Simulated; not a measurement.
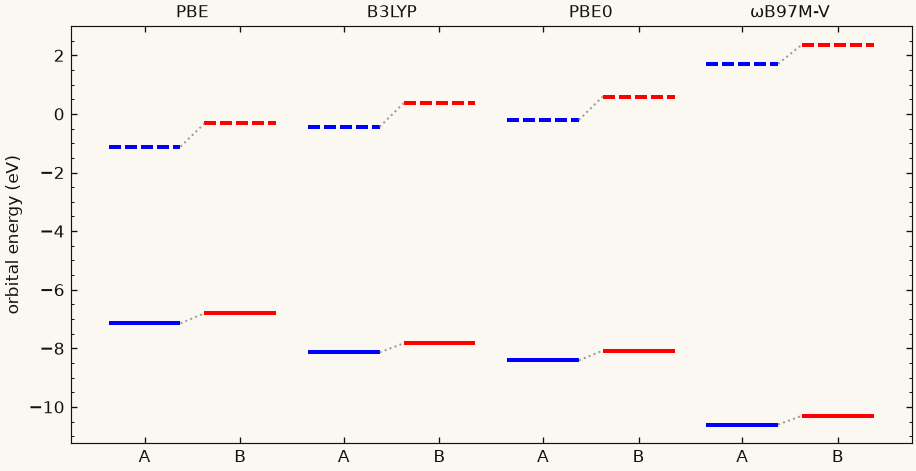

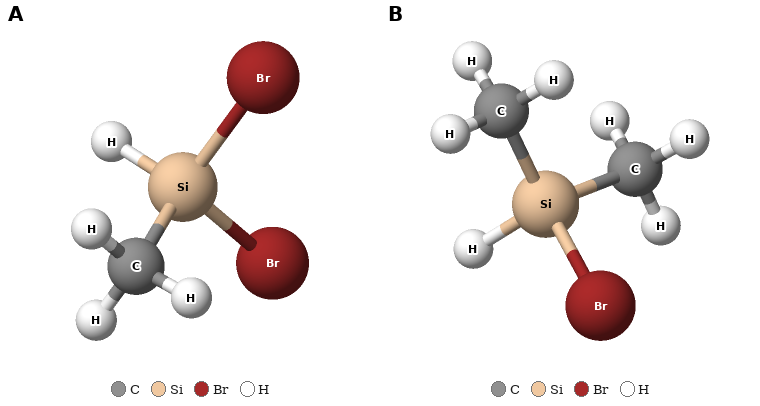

One change: A, CH₄Br₂Si (SMILES C[SiH](Br)Br), becomes B, C₂H₇BrSi (SMILES C[SiH](C)Br). Br on Si is replaced by CH₃. HOMO (solid) and LUMO (dashed) computed in def2-TZVPP at PBE0-D4/def2-TZVP geometries, both minima by their frequencies, gas phase. Empty levels above zero depend strongly on the basis.

Q: What does the change do to HOMO and LUMO?

A: PBE: the HOMO rises by 0.34 eV, the LUMO rises by 0.79 eV, and the separation goes from 6.03 to 6.48 eV. B3LYP: the HOMO rises by 0.31 eV, the LUMO rises by 0.81 eV, and the separation goes from 7.70 to 8.20 eV. PBE0: the HOMO rises by 0.34 eV, the LUMO rises by 0.80 eV, and the separation goes from 8.21 to 8.67 eV. ωB97M-V: the HOMO rises by 0.30 eV, the LUMO rises by 0.66 eV, and the separation goes from 12.31 to 12.67 eV.

Q: Do the functionals agree on the effect?

A: They agree on the direction for both levels; the HOMO shift lies between 0.30 and 0.34 eV and the LUMO shift between 0.66 and 0.81 eV, while the separations themselves differ by up to 6.3 eV between functionals.
